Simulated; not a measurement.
# Al4Ru3Rh (AlRu (110), 4 layers): a single-point run

The task is a single-point run on Al4Ru3Rh (AlRu (110), 4 layers). The structure is shown as the input types it.

Method: DFT, PBE, PAW with the program's default frozen-core files, scalar-relativistic.

**1. The structure to begin with**

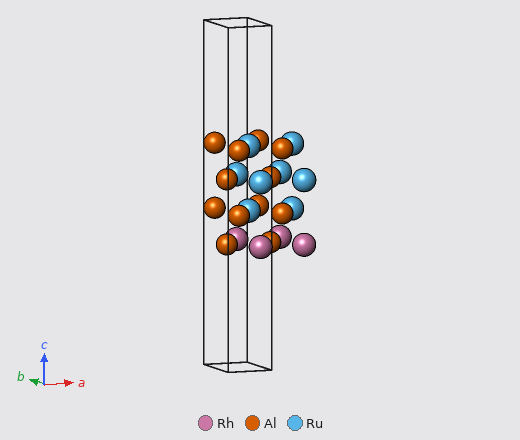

The starting structure, seen slightly off an axis (rhodium pink, aluminium orange, ruthenium blue). 2×1×1 cells are drawn. Atoms on the faces are drawn again on the opposite ones.

As a file:

```xyz
8
Lattice="3.0044 0.0000 0.0000 0.0000 4.2488 0.0000 0.0000 0.0000 22.3732" Properties=species:S:1:pos:R:3 pbc="T T T"
Rh    2.2533    0.0000    8.0294
Al    0.7511    2.1244    8.0153
Ru    2.2533    2.1244   10.1361
Al    0.7511    0.0000   10.1339
Ru    2.2533    0.0000   12.2371
Al    0.7511    2.1244   12.2393
Ru    2.2533    2.1244   14.3438
Al    0.7511    0.0000   14.3579
```

**2. Input and run**

input.yaml

```yaml
crystal:
  lattice:
    - [3.004356964, 0.0, 0.0]
    - [0.0, 4.2488023647, 0.0]
    - [0.0, 0.0, 22.3732]
  atoms:
    - { symbol: Rh, position: [0.75, 0.0, 0.3588828326] }
    - { symbol: Al, position: [0.25, 0.5, 0.3582529249] }
    - { symbol: Ru, position: [0.75, 0.5, 0.4530463199] }
    - { symbol: Al, position: [0.25, 0.0, 0.4529475953] }
    - { symbol: Ru, position: [0.75, 0.0, 0.546953659] }
    - { symbol: Al, position: [0.25, 0.5, 0.5470523723] }
    - { symbol: Ru, position: [0.75, 0.5, 0.6411171548] }
    - { symbol: Al, position: [0.25, 0.0, 0.6417471402] }
kpoints:
  mp_grid: { grid: [12, 9, 1], kspacing: 0.3 }
scf:
  occupations: { method: fermi_dirac, width: 0.1 }
  max_iter: 75
hamiltonian:
  xc: pbe
  pseudopotentials: { kind: paw }
output:
  forces: true
  stress: true
  eigenvalues: true
efield:
  axis: 3
  amplitude: 0
  dipole_correction: true
```

Launch:

```console
dft run input.yaml --threads 3 --pin off --max-ram 8192MiB --backend cpu --events-out ev --progress --plain --runs-dir out
```

The program printed:

```text
Error: invalid value for `kpoints.mp_grid.kspacing`: mutually exclusive with `grid` — set one or the other
```

Wall time 0.05 s (3 threads of Arm Neoverse V1, shared host); peak memory 0.083 GiB.

**3. What went wrong**

Nothing was computed: the input was turned down at the start. The line that matters: «invalid value for `kpoints.mp_grid.kspacing`: mutually exclusive with `grid` — set one or the other»

The suspect setting: kpoints.mp_grid.kspacing is 0.3. The mesh can't be built from what was typed.

Remedy: delete kpoints.mp_grid.kspacing.

**4. Second try**

Besides the cure, the input differs in scf.max_iter.

Changes to input.yaml since step 2:

```diff
@@ -15,6 +15,5 @@
 kpoints:
-  mp_grid: { grid: [12, 9, 1], kspacing: 0.3 }
+  mp_grid: { grid: [12, 9, 1] }
 scf:
   occupations: { method: fermi_dirac, width: 0.1 }
-  max_iter: 75
 hamiltonian:
```

Launch:

```console
dft run input.yaml --threads 3 --pin off --max-ram 8192MiB --backend cpu --events-out ev --progress --plain --runs-dir out
```

The main lines of its log:

```text
[...]
Basis set: ecut = 420 eV, 5527 PW (Γ), exchange–correlation on 48×60×300 points (8 copies of the dense FFT grid, shifted against one another)
[...]
k-points: 35 of 108
[...]
SCF iter   1: F=—  HF=-26191.788449 eV  |F-HF|=—  |Δ(HF+E_count)|=         —  Δρ=4.78e-3  dr2=3.79e-1  ethr=1.77e-3  p=0.015 e·Å  D=9.55e-3 V/Å  ΔV_dip=-0.21 eV  dr2_dipole=1.69e-1  V_vac-E_F(+/−)=4.63/4.84 eV  ⟨swp⟩=10.3  Hψ=8532  notcnv=0
[...]
preconditioner: auto → LDOS  [metal: Δε(μ)=0.023 eV  Ē_g=5.306 eV  σ=0.100 eV  W_gap=0.06  n_scr=46 (ndim 8)  ℏωp=14.7 eV  f_vac=0.540  D(μ)=6.11/eV (n_scr^D=32)  β→1.0]
SCF iter   2: F=—  HF=-26191.777335 eV  |F-HF|=—  |Δ(HF+E_count)|=   1.11e-2  Δρ=2.54e-3  dr2=2.33e-2  ethr=4.92e-4  p=-0.000 e·Å  D=-3.00e-4 V/Å  ΔV_dip=0.01 eV  dr2_dipole=2.01e-3  V_vac-E_F(+/−)=4.68/4.67 eV  ⟨swp⟩=2.7  Hψ=2126  notcnv=0  defer=5
[...]
SCF iter   7: F=—  HF=-26191.773327 eV  |F-HF|=—  |Δ(HF+E_count)|=   7.07e-7  Δρ=8.73e-6  dr2=3.07e-7  ethr=5.75e-9  p=-0.002 e·Å  D=-1.12e-3 V/Å  ΔV_dip=0.03 eV  dr2_dipole=4.32e-8  V_vac-E_F(+/−)=4.70/4.67 eV  ⟨swp⟩=2.0  Hψ=2329  notcnv=0  defer=4
SCF iter   8: F=-26191.773327 eV  HF=-26191.773327 eV  |F-HF|=4.78e-8  |Δ(HF+E_count)|=   2.89e-7  Δρ=3.32e-6  dr2=6.39e-8  ethr=1.30e-10  p=-0.002 e·Å  D=-1.16e-3 V/Å  ΔV_dip=0.03 eV  dr2_dipole=2.74e-9  V_vac-E_F(+/−)=4.70/4.67 eV  ⟨swp⟩=12.1  Hψ=8033  notcn
[...]
SCF converged after 8 iterations
Free energy (F): -26191.773327 eV
[...]
E sigma→0 (E₀):  -26191.671268 eV
[...]
Fermi energy:    3.217856 eV
Dipole field:    D = -0.001220 V/Å  (p = -0.001925 e·Å, saw-weighted, corrected)
[...]
  P = ⅓ Tr σ = -1.7844 GPa (-17.844 kbar)
[...]
```

Wall time 17 s (3 threads of Arm Neoverse V1, shared host); peak memory 0.73 GiB.

**5. Results**

| quantity | value |
| --- | --- |
| first try | refused |
| cause | ill-defined k-mesh |
| second try | converged, 8 SCF cycles |
| energy (zero set by the potentials) | -26191.7733 eV |
| gap on the mesh | none (metal on this mesh) |
| largest force | 0.093 eV/Å |

What this shows: With the input mended the run converges in 8 SCF cycles. The largest force in the second run is 0.093 eV/Å, so the atoms are not at their relaxed places.
